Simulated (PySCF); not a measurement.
C₆H₁₆N₂ (SMILES CCNN(C)C(C)C)

Input

```
{"job": {"kind": "nmr", "xc": "PBE0", "basis": "pcSseg-1"}, "charge": 0, "multiplicity": 1}
C      2.362940     0.053760     1.111818
C      2.179868     0.553246    -0.314918
N      0.791223     0.906444    -0.543353
N     -0.079162    -0.210157    -0.485420
C     -0.167897    -0.900303    -1.758936
C     -1.381570     0.216579     0.030807
C     -1.182637     0.896757     1.382827
C     -2.315232    -0.980941     0.195535
H      1.733437    -0.816374     1.271715
H      2.072893     0.827250     1.816684
H      3.400853    -0.217552     1.286806
H      2.548706    -0.215369    -1.015625
H      2.767383     1.461414    -0.474363
H      0.686485     1.413605    -1.427023
H      0.839439    -1.075604    -2.136282
H     -0.645041    -1.867646    -1.625045
H     -0.729455    -0.322506    -2.512594
H     -1.847533     0.940847    -0.667165
H     -0.495453     1.730372     1.282544
H     -0.767551     0.185129     2.090785
H     -2.134545     1.261609     1.759954
H     -1.801713    -1.775434     0.730762
H     -2.658436    -1.363160    -0.761830
H     -3.188737    -0.682200     0.769871
```

Run with:

```sh
OMP_NUM_THREADS=1 python probes_run.py task.json out
```

Geometry: GFN2-xTB.

The calculation used PBE0/pcSseg-1, SCF density, gas phase, non-relativistic in PySCF 2.14.0.

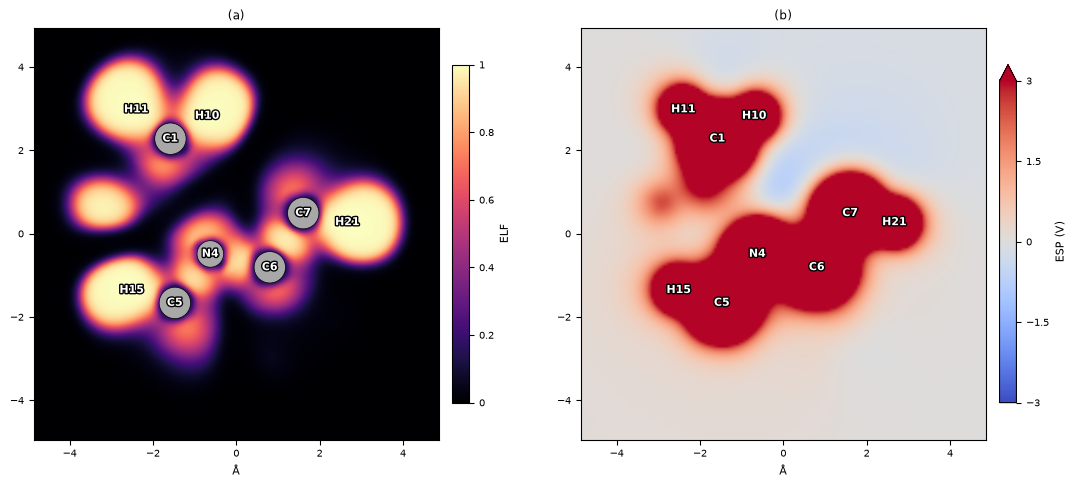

Figure 1. (a) ELF; (b) electrostatic potential on the plane of atoms C6, C7 and H21. Grey discs cover the atomic cores in the ELF map.

**What do the fields say about this system?**

Atoms in the plane: C, N and H.
C–N (1.45 Å): the ELF peaks at about 0.95 between the atoms: a shared electron pair.
C–C (1.53 Å): the ELF peaks at about 0.95 between the atoms (a covalent bond).
C–H (1.09 Å): the ELF climbs to about 1 towards the hydrogen, as it does in any bond to H (a covalent bond by its length).
In this plane, outside the dense part of the molecule, the potential is most negative (−0.7 V) near C7.

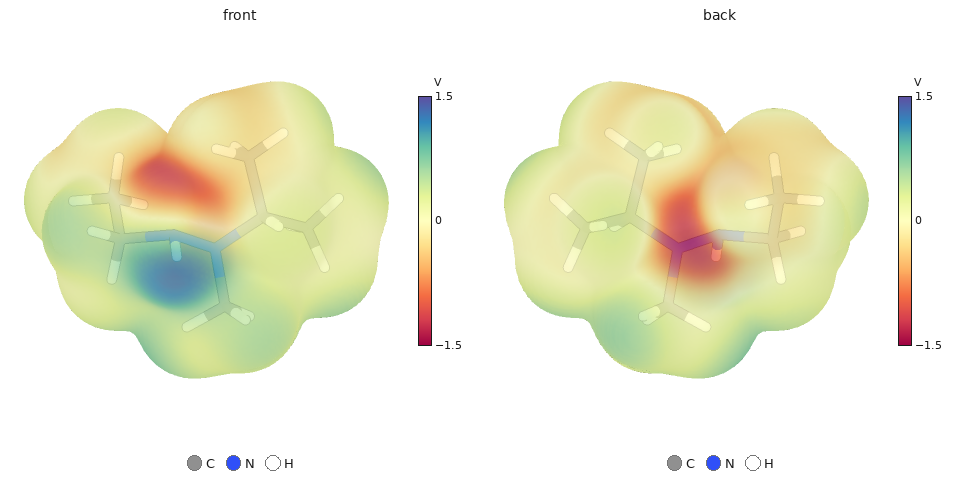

Figure 2. The molecular electrostatic potential painted on the density surface at 0.002 e/bohr³, seen from the front and from behind; red is negative and blue positive.

**Where is the surface potential most negative and most positive?**

The most negative region (about −1.2 V) lies over N3 and N4, the most positive (about +1.2 V) over H14.

**What dipole moment does the calculation give?**

Its dipole moment is 1.37 D.

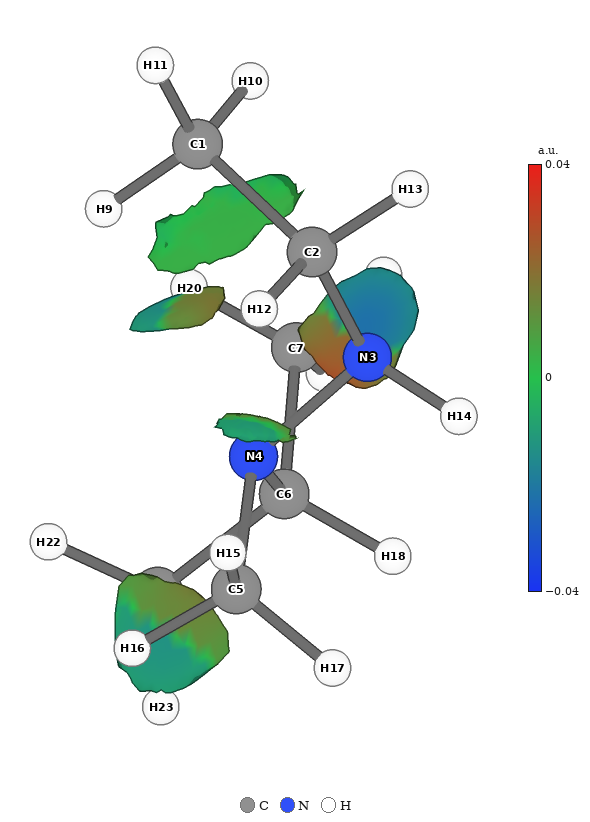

Figure 3. Non-covalent interaction (NCI) plot: the surface where the reduced density gradient is 0.5, for densities under 0.05 a.u., coloured by sign(λ₂)ρ; seen at an oblique angle.

**Identify the weak interactions.**

- Between C5 and H16 on one side and C8 and H23 on the other: a weak contact, attractive (blue-green) on one side and crowded (olive to red) on the other
- H19···N3 (2.4 Å): a weak contact, attractive (blue-green) on one side and crowded (olive to red) on the other
- Between H9 and C1 on one side and N4 and N3 on the other: a weak contact, attractive (blue-green) on one side and crowded (olive to red) on the other
- Between C1 and H10 on one side and C7 and H20 on the other: a weak contact (green)
- Near H15, H12 and C2: mostly steric crowding (olive to red)

Time and hardware: the PBE0/pcSseg-1 NMR shielding run behind this (24 atoms in its input) took 55 s of wall time on one thread of Arm Neoverse V1, with a peak memory of 0.92 GiB. The host was shared with other jobs.
